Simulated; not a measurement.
Run report: C4H16N2Si2, molecular dynamics (part 1 of 5)

- system: C4H16N2Si2
- method: RKS PBE/STO-3G

It belongs to a series of runs on one base structure; here: dynamics from the start. Figures and captions count atoms from 1; the log counts them from 0 in places.

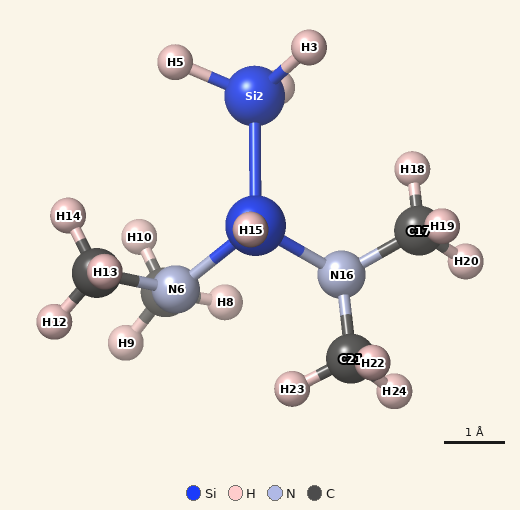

**Figure 1.** The starting structure (ball-and-stick view, seen at a tilt; atoms are numbered from 1 in the order of the input). Bond lengths as drawn: C–H 1.11 to 1.12 Å, C–N 1.50 Å, H–Si 1.46 to 1.47 Å, N–Si 1.80 Å and Si–Si 2.28 Å.

**Input file**
```yaml
crystal:
  periodic: [false, false, false]
  atoms:
    - { symbol: Si, position_ang: [0.058725, -0.199901, -0.032153] }
    - { symbol: Si, position_ang: [0.215578, -0.174655, 2.24122] }
    - { symbol: H, position_ang: [-1.080227, 0.076567, 2.857489] }
    - { symbol: H, position_ang: [0.731964, -1.424016, 2.780716] }
    - { symbol: H, position_ang: [1.109512, 0.891371, 2.671828] }
    - { symbol: "N", position_ang: [1.574258, -0.062892, -0.985551] }
    - { symbol: C, position_ang: [2.605487, -1.101129, -0.635423] }
    - { symbol: H, position_ang: [2.111531, -2.095028, -0.617264] }
    - { symbol: H, position_ang: [3.401484, -1.113379, -1.411543] }
    - { symbol: H, position_ang: [3.104368, -0.937064, 0.353206] }
    - { symbol: C, position_ang: [2.200816, 1.303175, -0.971606] }
    - { symbol: H, position_ang: [3.014593, 1.342873, -1.728385] }
    - { symbol: H, position_ang: [1.435963, 2.060251, -1.24283] }
    - { symbol: H, position_ang: [2.648575, 1.598604, 0.01136] }
    - { symbol: H, position_ang: [-0.738856, 0.942289, -0.498829] }
    - { symbol: "N", position_ang: [-0.569376, -1.80043, -0.554123] }
    - { symbol: C, position_ang: [-1.77385, -2.302066, 0.188418] }
    - { symbol: H, position_ang: [-1.575126, -2.277473, 1.280269] }
    - { symbol: H, position_ang: [-2.714034, -1.72466, -0.004581] }
    - { symbol: H, position_ang: [-1.972252, -3.357116, -0.101986] }
    - { symbol: C, position_ang: [-0.823259, -1.863879, -2.036085] }
    - { symbol: H, position_ang: [-1.731718, -1.300591, -2.367926] }
    - { symbol: H, position_ang: [0.060344, -1.441603, -2.558685] }
    - { symbol: H, position_ang: [-0.953498, -2.923247, -2.348635] }
basis:
  gaussian: { orbitals: STO-3G }
hamiltonian:
  xc: pbe
md:
  timestep: 0.5
  n_steps: 128
  ensemble: nvt_langevin
  temperature: 1000.0
  initial_velocities: maxwell_boltzmann
  seed: 288015
  friction: 0.005
```

Command:
```bash
dft run input.yaml --threads 1 --pin off --max-ram 2048MiB --backend cpu --events-out ev --progress --plain --runs-dir out
```

**What the program printed**
```
Engine: dft, aarch64-unknown-linux-gnu
Functional definition: PBE
  parameter kappa = 0.804
  parameter beta = 0.06672455060314922
  exchange = pbe_x(kappa = kappa, mu = beta*pi^2/3)
  correlation = pbe_c(beta = beta)
935 factors; integrals over basis functions are off by at most 1.2e-5 eV
mean field evaluation 1: about -22850.4899 eV, gradient 3.1e1 eV
mean field evaluation 2: about -22846.0760 eV, gradient 5.0e1 eV
mean field evaluation 4: about -22853.4758 eV, gradient 2.0e0 eV
mean field evaluation 8: about -22853.2562 eV, gradient 4.9e-2 eV
mean field -22853.25620138 eV, -839.8416749072 hartree, gradient 4.6e-5 eV, S^2 0.000000; 0 other end points of the search recorded, 0 dependent functions left out
the calculation of the forces begins
reference -22853.25623578 eV, -839.8416761713 hartree; 41, 41 occupied and 23, 23 virtual orbitals, 935 factors
md step     0: t =     0.00 fs  T =   958.3 K  F+E_penalty+E_count = -22853.25620138 eV  E_kin = 2.972980 eV  (23 SCF iters)
these checks for a lower state are left out or cut short: starts, cluster_reference, orbital_swaps, neighbouring_geometries, increment
935 factors; integrals over basis functions are off by at most 1.2e-5 eV
mean field evaluation 16: about -22853.3970 eV, gradient 1.5e0 eV
mean field -22853.17481212 eV, -839.8386839071 hartree, gradient 1.0e-5 eV, S^2 0.000000; 0 other end points of the search recorded, 0 dependent functions left out
the calculation of the forces begins
reference -22853.17484655 eV, -839.8386851723 hartree; 41, 41 occupied and 23, 23 virtual orbitals, 935 factors
md step     1: t =     0.50 fs  T =   931.8 K  F+E_penalty+E_count = -22853.17481212 eV  E_kin = 2.890605 eV  (26 SCF iters)
[... from here on the SCF iterations and repeated set-up lines of each step are left out, up to the last step ...]
md step     2: t =     1.00 fs  T =   848.7 K  F+E_penalty+E_count = -22852.95316065 eV  E_kin = 2.632888 eV  (26 SCF iters)
md step     3: t =     1.50 fs  T =   736.7 K  F+E_penalty+E_count = -22852.65832368 eV  E_kin = 2.285532 eV  (26 SCF iters)
md step     4: t =     2.00 fs  T =   643.4 K  F+E_penalty+E_count = -22852.37634990 eV  E_kin = 1.995908 eV  (28 SCF iters)
md step     5: t =     2.50 fs  T =   560.7 K  F+E_penalty+E_count = -22852.18511170 eV  E_kin = 1.739419 eV  (28 SCF iters)
md step     6: t =     3.00 fs  T =   535.6 K  F+E_penalty+E_count = -22852.11377910 eV  E_kin = 1.661673 eV  (28 SCF iters)
md step     7: t =     3.50 fs  T =   544.3 K  F+E_penalty+E_count = -22852.12551355 eV  E_kin = 1.688531 eV  (27 SCF iters)
md step     8: t =     4.00 fs  T =   550.0 K  F+E_penalty+E_count = -22852.17155906 eV  E_kin = 1.706200 eV  (28 SCF iters)
md step     9: t =     4.50 fs  T =   540.1 K  F+E_penalty+E_count = -22852.20322970 eV  E_kin = 1.675549 eV  (27 SCF iters)
md step    10: t =     5.00 fs  T =   535.1 K  F+E_penalty+E_count = -22852.18564687 eV  E_kin = 1.660071 eV  (28 SCF iters)
md step    11: t =     5.50 fs  T =   521.3 K  F+E_penalty+E_count = -22852.10826511 eV  E_kin = 1.617110 eV  (27 SCF iters)
md step    12: t =     6.00 fs  T =   483.3 K  F+E_penalty+E_count = -22851.97706125 eV  E_kin = 1.499392 eV  (28 SCF iters)
md step    13: t =     6.50 fs  T =   430.2 K  F+E_penalty+E_count = -22851.81808621 eV  E_kin = 1.334506 eV  (27 SCF iters)
md step    14: t =     7.00 fs  T =   399.7 K  F+E_penalty+E_count = -22851.65919919 eV  E_kin = 1.240067 eV  (28 SCF iters)
md step    15: t =     7.50 fs  T =   368.2 K  F+E_penalty+E_count = -22851.53866801 eV  E_kin = 1.142150 eV  (28 SCF iters)
md step    16: t =     8.00 fs  T =   356.5 K  F+E_penalty+E_count = -22851.50652618 eV  E_kin = 1.106094 eV  (26 SCF iters)
md step    17: t =     8.50 fs  T =   392.2 K  F+E_penalty+E_count = -22851.57302377 eV  E_kin = 1.216619 eV  (27 SCF iters)
md step    18: t =     9.00 fs  T =   458.4 K  F+E_penalty+E_count = -22851.72132435 eV  E_kin = 1.422207 eV  (27 SCF iters)
md step    19: t =     9.50 fs  T =   512.7 K  F+E_penalty+E_count = -22851.91055824 eV  E_kin = 1.590429 eV  (27 SCF iters)
md step    20: t =    10.00 fs  T =   550.0 K  F+E_penalty+E_count = -22852.07868047 eV  E_kin = 1.706131 eV  (28 SCF iters)
md step    21: t =    10.50 fs  T =   573.2 K  F+E_penalty+E_count = -22852.17353391 eV  E_kin = 1.778339 eV  (27 SCF iters)
md step    22: t =    11.00 fs  T =   582.9 K  F+E_penalty+E_count = -22852.16415956 eV  E_kin = 1.808333 eV  (27 SCF iters)
md step    23: t =    11.50 fs  T =   550.7 K  F+E_penalty+E_count = -22852.06147389 eV  E_kin = 1.708379 eV  (27 SCF iters)
md step    24: t =    12.00 fs  T =   511.5 K  F+E_penalty+E_count = -22851.92180653 eV  E_kin = 1.586689 eV  (28 SCF iters)
md step    25: t =    12.50 fs  T =   483.6 K  F+E_penalty+E_count = -22851.80627958 eV  E_kin = 1.500096 eV  (28 SCF iters)
md step    26: t =    13.00 fs  T =   475.3 K  F+E_penalty+E_count = -22851.76023723 eV  E_kin = 1.474643 eV  (27 SCF iters)
md step    27: t =    13.50 fs  T =   483.4 K  F+E_penalty+E_count = -22851.78199384 eV  E_kin = 1.499647 eV  (27 SCF iters)
md step    28: t =    14.00 fs  T =   501.1 K  F+E_penalty+E_count = -22851.83656960 eV  E_kin = 1.554450 eV  (27 SCF iters)
md step    29: t =    14.50 fs  T =   510.6 K  F+E_penalty+E_count = -22851.88251250 eV  E_kin = 1.583915 eV  (27 SCF iters)
md step    30: t =    15.00 fs  T =   511.2 K  F+E_penalty+E_count = -22851.90395990 eV  E_kin = 1.585894 eV  (28 SCF iters)
md step    31: t =    15.50 fs  T =   486.0 K  F+E_penalty+E_count = -22851.89989099 eV  E_kin = 1.507834 eV  (27 SCF iters)
md step    32: t =    16.00 fs  T =   487.2 K  F+E_penalty+E_count = -22851.87057845 eV  E_kin = 1.511503 eV  (28 SCF iters)
md step    33: t =    16.50 fs  T =   476.1 K  F+E_penalty+E_count = -22851.81507100 eV  E_kin = 1.476832 eV  (27 SCF iters)
md step    34: t =    17.00 fs  T =   466.1 K  F+E_penalty+E_count = -22851.73448703 eV  E_kin = 1.446018 eV  (27 SCF iters)
md step    35: t =    17.50 fs  T =   442.5 K  F+E_penalty+E_count = -22851.65008167 eV  E_kin = 1.372804 eV  (28 SCF iters)
md step    36: t =    18.00 fs  T =   407.4 K  F+E_penalty+E_count = -22851.60904984 eV  E_kin = 1.263870 eV  (26 SCF iters)
md step    37: t =    18.50 fs  T =   421.6 K  F+E_penalty+E_count = -22851.65045176 eV  E_kin = 1.307831 eV  (28 SCF iters)
md step    38: t =    19.00 fs  T =   450.4 K  F+E_penalty+E_count = -22851.76838852 eV  E_kin = 1.397163 eV  (28 SCF iters)
md step    39: t =    19.50 fs  T =   479.0 K  F+E_penalty+E_count = -22851.92621327 eV  E_kin = 1.485999 eV  (28 SCF iters)
md step    40: t =    20.00 fs  T =   527.2 K  F+E_penalty+E_count = -22852.06564725 eV  E_kin = 1.635540 eV  (27 SCF iters)
md step    41: t =    20.50 fs  T =   529.4 K  F+E_penalty+E_count = -22852.13557785 eV  E_kin = 1.642391 eV  (28 SCF iters)
md step    42: t =    21.00 fs  T =   532.7 K  F+E_penalty+E_count = -22852.10852075 eV  E_kin = 1.652702 eV  (27 SCF iters)
md step    43: t =    21.50 fs  T =   500.4 K  F+E_penalty+E_count = -22851.99041356 eV  E_kin = 1.552431 eV  (26 SCF iters)
md step    44: t =    22.00 fs  T =   460.7 K  F+E_penalty+E_count = -22851.82483776 eV  E_kin = 1.429061 eV  (27 SCF iters)
md step    45: t =    22.50 fs  T =   394.3 K  F+E_penalty+E_count = -22851.66541823 eV  E_kin = 1.223257 eV  (28 SCF iters)
md step    46: t =    23.00 fs  T =   370.8 K  F+E_penalty+E_count = -22851.55925823 eV  E_kin = 1.150316 eV  (28 SCF iters)
md step    47: t =    23.50 fs  T =   363.6 K  F+E_penalty+E_count = -22851.52456296 eV  E_kin = 1.127995 eV  (28 SCF iters)
md step    48: t =    24.00 fs  T =   376.0 K  F+E_penalty+E_count = -22851.55495294 eV  E_kin = 1.166548 eV  (27 SCF iters)
md step    49: t =    24.50 fs  T =   391.4 K  F+E_penalty+E_count = -22851.62469458 eV  E_kin = 1.214152 eV  (28 SCF iters)
md step    50: t =    25.00 fs  T =   419.3 K  F+E_penalty+E_count = -22851.69922717 eV  E_kin = 1.300795 eV  (28 SCF iters)
md step    51: t =    25.50 fs  T =   447.2 K  F+E_penalty+E_count = -22851.75124790 eV  E_kin = 1.387385 eV  (28 SCF iters)
md step    52: t =    26.00 fs  T =   454.0 K  F+E_penalty+E_count = -22851.75906515 eV  E_kin = 1.408528 eV  (27 SCF iters)
md step    53: t =    26.50 fs  T =   448.8 K  F+E_penalty+E_count = -22851.71355682 eV  E_kin = 1.392382 eV  (27 SCF iters)
md step    54: t =    27.00 fs  T =   410.6 K  F+E_penalty+E_count = -22851.61481535 eV  E_kin = 1.273734 eV  (28 SCF iters)
md step    55: t =    27.50 fs  T =   368.9 K  F+E_penalty+E_count = -22851.49031381 eV  E_kin = 1.144396 eV  (25 SCF iters)
md step    56: t =    28.00 fs  T =   348.6 K  F+E_penalty+E_count = -22851.38996555 eV  E_kin = 1.081451 eV  (28 SCF iters)
md step    57: t =    28.50 fs  T =   351.5 K  F+E_penalty+E_count = -22851.36365585 eV  E_kin = 1.090582 eV  (28 SCF iters)
md step    58: t =    29.00 fs  T =   402.9 K  F+E_penalty+E_count = -22851.44285526 eV  E_kin = 1.249972 eV  (28 SCF iters)
md step    59: t =    29.50 fs  T =   462.3 K  F+E_penalty+E_count = -22851.61414473 eV  E_kin = 1.434089 eV  (28 SCF iters)
md step    60: t =    30.00 fs  T =   536.7 K  F+E_penalty+E_count = -22851.81037788 eV  E_kin = 1.665101 eV  (28 SCF iters)
md step    61: t =    30.50 fs  T =   577.1 K  F+E_penalty+E_count = -22851.96230186 eV  E_kin = 1.790381 eV  (28 SCF iters)
md step    62: t =    31.00 fs  T =   580.7 K  F+E_penalty+E_count = -22852.02591965 eV  E_kin = 1.801604 eV  (28 SCF iters)
md step    63: t =    31.50 fs  T =   580.3 K  F+E_penalty+E_count = -22851.98839262 eV  E_kin = 1.800185 eV  (27 SCF iters)
md step    64: t =    32.00 fs  T =   525.5 K  F+E_penalty+E_count = -22851.86959702 eV  E_kin = 1.630252 eV  (28 SCF iters)
md step    65: t =    32.50 fs  T =   466.9 K  F+E_penalty+E_count = -22851.71352374 eV  E_kin = 1.448329 eV  (26 SCF iters)
md step    66: t =    33.00 fs  T =   423.3 K  F+E_penalty+E_count = -22851.57516769 eV  E_kin = 1.313168 eV  (26 SCF iters)
md step    67: t =    33.50 fs  T =   390.0 K  F+E_penalty+E_count = -22851.48314864 eV  E_kin = 1.209920 eV  (27 SCF iters)
md step    68: t =    34.00 fs  T =   373.1 K  F+E_penalty+E_count = -22851.44767904 eV  E_kin = 1.157477 eV  (26 SCF iters)
md step    69: t =    34.50 fs  T =   384.3 K  F+E_penalty+E_count = -22851.46637493 eV  E_kin = 1.192282 eV  (26 SCF iters)
md step    70: t =    35.00 fs  T =   416.8 K  F+E_penalty+E_count = -22851.52136180 eV  E_kin = 1.292929 eV  (26 SCF iters)
md step    71: t =    35.50 fs  T =   429.6 K  F+E_penalty+E_count = -22851.58721261 eV  E_kin = 1.332844 eV  (26 SCF iters)
md step    72: t =    36.00 fs  T =   441.7 K  F+E_penalty+E_count = -22851.64282286 eV  E_kin = 1.370308 eV  (26 SCF iters)
md step    73: t =    36.50 fs  T =   444.4 K  F+E_penalty+E_count = -22851.68147694 eV  E_kin = 1.378626 eV  (28 SCF iters)
md step    74: t =    37.00 fs  T =   456.8 K  F+E_penalty+E_count = -22851.69883855 eV  E_kin = 1.417225 eV  (25 SCF iters)
md step    75: t =    37.50 fs  T =   460.9 K  F+E_penalty+E_count = -22851.68622959 eV  E_kin = 1.429718 eV  (28 SCF iters)
md step    76: t =    38.00 fs  T =   457.4 K  F+E_penalty+E_count = -22851.64526095 eV  E_kin = 1.419061 eV  (28 SCF iters)
md step    77: t =    38.50 fs  T =   457.2 K  F+E_penalty+E_count = -22851.59188932 eV  E_kin = 1.418317 eV  (28 SCF iters)
md step    78: t =    39.00 fs  T =   445.8 K  F+E_penalty+E_count = -22851.55967385 eV  E_kin = 1.382850 eV  (27 SCF iters)
md step    79: t =    39.50 fs  T =   464.9 K  F+E_penalty+E_count = -22851.58257009 eV  E_kin = 1.442189 eV  (28 SCF iters)
md step    80: t =    40.00 fs  T =   505.7 K  F+E_penalty+E_count = -22851.65933167 eV  E_kin = 1.568708 eV  (26 SCF iters)
md step    81: t =    40.50 fs  T =   564.1 K  F+E_penalty+E_count = -22851.76645594 eV  E_kin = 1.749867 eV  (27 SCF iters)
md step    82: t =    41.00 fs  T =   625.5 K  F+E_penalty+E_count = -22851.86180615 eV  E_kin = 1.940452 eV  (26 SCF iters)
md step    83: t =    41.50 fs  T =   648.5 K  F+E_penalty+E_count = -22851.90588373 eV  E_kin = 2.011820 eV  (27 SCF iters)
md step    84: t =    42.00 fs  T =   651.5 K  F+E_penalty+E_count = -22851.88348655 eV  E_kin = 2.021196 eV  (27 SCF iters)
md step    85: t =    42.50 fs  T =   630.2 K  F+E_penalty+E_count = -22851.79785614 eV  E_kin = 1.955141 eV  (26 SCF iters)
md step    86: t =    43.00 fs  T =   608.6 K  F+E_penalty+E_count = -22851.66452870 eV  E_kin = 1.888123 eV  (28 SCF iters)
md step    87: t =    43.50 fs  T =   556.2 K  F+E_penalty+E_count = -22851.50212446 eV  E_kin = 1.725449 eV  (28 SCF iters)
md step    88: t =    44.00 fs  T =   519.7 K  F+E_penalty+E_count = -22851.32990221 eV  E_kin = 1.612156 eV  (28 SCF iters)
md step    89: t =    44.50 fs  T =   465.9 K  F+E_penalty+E_count = -22851.18008385 eV  E_kin = 1.445433 eV  (28 SCF iters)
md step    90: t =    45.00 fs  T =   447.8 K  F+E_penalty+E_count = -22851.07211350 eV  E_kin = 1.389124 eV  (28 SCF iters)
md step    91: t =    45.50 fs  T =   441.1 K  F+E_penalty+E_count = -22851.00541383 eV  E_kin = 1.368386 eV  (28 SCF iters)
md step    92: t =    46.00 fs  T =   446.7 K  F+E_penalty+E_count = -22850.98889113 eV  E_kin = 1.385824 eV  (28 SCF iters)
md step    93: t =    46.50 fs  T =   458.3 K  F+E_penalty+E_count = -22851.01715623 eV  E_kin = 1.421753 eV  (25 SCF iters)
md step    94: t =    47.00 fs  T =   477.1 K  F+E_penalty+E_count = -22851.06685060 eV  E_kin = 1.480135 eV  (26 SCF iters)
md step    95: t =    47.50 fs  T =   518.4 K  F+E_penalty+E_count = -22851.11830198 eV  E_kin = 1.608307 eV  (26 SCF iters)
md step    96: t =    48.00 fs  T =   518.9 K  F+E_penalty+E_count = -22851.16607116 eV  E_kin = 1.609686 eV  (27 SCF iters)
md step    97: t =    48.50 fs  T =   552.1 K  F+E_penalty+E_count = -22851.22717607 eV  E_kin = 1.712659 eV  (28 SCF iters)
md step    98: t =    49.00 fs  T =   593.6 K  F+E_penalty+E_count = -22851.31468174 eV  E_kin = 1.841607 eV  (27 SCF iters)
md step    99: t =    49.50 fs  T =   639.6 K  F+E_penalty+E_count = -22851.42336714 eV  E_kin = 1.984107 eV  (27 SCF iters)
md step   100: t =    50.00 fs  T =   701.4 K  F+E_penalty+E_count = -22851.53113508 eV  E_kin = 2.175910 eV  (26 SCF iters)
md step   101: t =    50.50 fs  T =   740.7 K  F+E_penalty+E_count = -22851.61662672 eV  E_kin = 2.297722 eV  (26 SCF iters)
md step   102: t =    51.00 fs  T =   753.0 K  F+E_penalty+E_count = -22851.66755330 eV  E_kin = 2.335903 eV  (26 SCF iters)
md step   103: t =    51.50 fs  T =   728.9 K  F+E_penalty+E_count = -22851.67916576 eV  E_kin = 2.261281 eV  (26 SCF iters)
md step   104: t =    52.00 fs  T =   715.8 K  F+E_penalty+E_count = -22851.65550535 eV  E_kin = 2.220673 eV  (26 SCF iters)
md step   105: t =    52.50 fs  T =   712.8 K  F+E_penalty+E_count = -22851.61514378 eV  E_kin = 2.211370 eV  (26 SCF iters)
md step   106: t =    53.00 fs  T =   714.2 K  F+E_penalty+E_count = -22851.58286326 eV  E_kin = 2.215605 eV  (26 SCF iters)
md step   107: t =    53.50 fs  T =   680.5 K  F+E_penalty+E_count = -22851.57473306 eV  E_kin = 2.111162 eV  (27 SCF iters)
md step   108: t =    54.00 fs  T =   674.0 K  F+E_penalty+E_count = -22851.58878548 eV  E_kin = 2.090889 eV  (27 SCF iters)
md step   109: t =    54.50 fs  T =   683.9 K  F+E_penalty+E_count = -22851.61116285 eV  E_kin = 2.121727 eV  (25 SCF iters)
md step   110: t =    55.00 fs  T =   682.5 K  F+E_penalty+E_count = -22851.62037857 eV  E_kin = 2.117420 eV  (25 SCF iters)
md step   111: t =    55.50 fs  T =   694.3 K  F+E_penalty+E_count = -22851.60542023 eV  E_kin = 2.153892 eV  (27 SCF iters)
md step   112: t =    56.00 fs  T =   683.1 K  F+E_penalty+E_count = -22851.56594839 eV  E_kin = 2.119004 eV  (26 SCF iters)
md step   113: t =    56.50 fs  T =   654.7 K  F+E_penalty+E_count = -22851.51353203 eV  E_kin = 2.031166 eV  (28 SCF iters)
md step   114: t =    57.00 fs  T =   639.5 K  F+E_penalty+E_count = -22851.46387795 eV  E_kin = 1.983893 eV  (27 SCF iters)
md step   115: t =    57.50 fs  T =   633.8 K  F+E_penalty+E_count = -22851.42604368 eV  E_kin = 1.966124 eV  (27 SCF iters)
md step   116: t =    58.00 fs  T =   614.2 K  F+E_penalty+E_count = -22851.39857160 eV  E_kin = 1.905485 eV  (27 SCF iters)
md step   117: t =    58.50 fs  T =   616.5 K  F+E_penalty+E_count = -22851.38196791 eV  E_kin = 1.912451 eV  (28 SCF iters)
md step   118: t =    59.00 fs  T =   623.5 K  F+E_penalty+E_count = -22851.38808740 eV  E_kin = 1.934256 eV  (27 SCF iters)
md step   119: t =    59.50 fs  T =   649.4 K  F+E_penalty+E_count = -22851.42101986 eV  E_kin = 2.014620 eV  (28 SCF iters)
md step   120: t =    60.00 fs  T =   651.3 K  F+E_penalty+E_count = -22851.46313865 eV  E_kin = 2.020498 eV  (27 SCF iters)
md step   121: t =    60.50 fs  T =   673.9 K  F+E_penalty+E_count = -22851.50291162 eV  E_kin = 2.090729 eV  (26 SCF iters)
md step   122: t =    61.00 fs  T =   686.6 K  F+E_penalty+E_count = -22851.52632289 eV  E_kin = 2.130057 eV  (26 SCF iters)
md step   123: t =    61.50 fs  T =   685.9 K  F+E_penalty+E_count = -22851.52660505 eV  E_kin = 2.127672 eV  (27 SCF iters)
md step   124: t =    62.00 fs  T =   696.7 K  F+E_penalty+E_count = -22851.51862770 eV  E_kin = 2.161271 eV  (26 SCF iters)
md step   125: t =    62.50 fs  T =   678.0 K  F+E_penalty+E_count = -22851.51704218 eV  E_kin = 2.103283 eV  (27 SCF iters)
md step   126: t =    63.00 fs  T =   707.4 K  F+E_penalty+E_count = -22851.53257149 eV  E_kin = 2.194419 eV  (28 SCF iters)
md step   127: t =    63.50 fs  T =   721.7 K  F+E_penalty+E_count = -22851.54760236 eV  E_kin = 2.238761 eV  (28 SCF iters)
these checks for a lower state are left out or cut short: starts, cluster_reference, orbital_swaps, neighbouring_geometries, increment
936 factors; integrals over basis functions are off by at most 2.9e-5 eV
mean field -22851.52595761 eV, -839.7780896216 hartree, gradient 9.7e-6 eV, S^2 0.000000; 0 other end points of the search recorded, 0 dependent functions left out
the calculation of the forces begins
reference -22851.52599240 eV, -839.7780909001 hartree; 41, 41 occupied and 23, 23 virtual orbitals, 936 factors
936 factors; integrals over basis functions are off by at most 2.9e-5 eV
mean field evaluation 1024: about -22851.7708 eV, gradient 2.1e-1 eV
mean field -22851.52595761 eV, -839.7780896216 hartree, gradient 9.7e-6 eV, S^2 0.000000; 1 other end points of the search recorded, 0 dependent functions left out
the calculation of the forces begins
reference -22851.52599240 eV, -839.7780909001 hartree; 41, 41 occupied and 23, 23 virtual orbitals, 936 factors
md step   128: t =    64.00 fs  T =   733.0 K  F+E_penalty+E_count = -22851.52595761 eV  E_kin = 2.274055 eV  (25 SCF iters)
```

Run time: the PBE/STO-3G dynamics run behind this (24 atoms in its input) needed 16 min of wall time on one thread of Arm Neoverse V2, with a peak memory of 0.14 GiB. The host was shared, and the program was a development build.
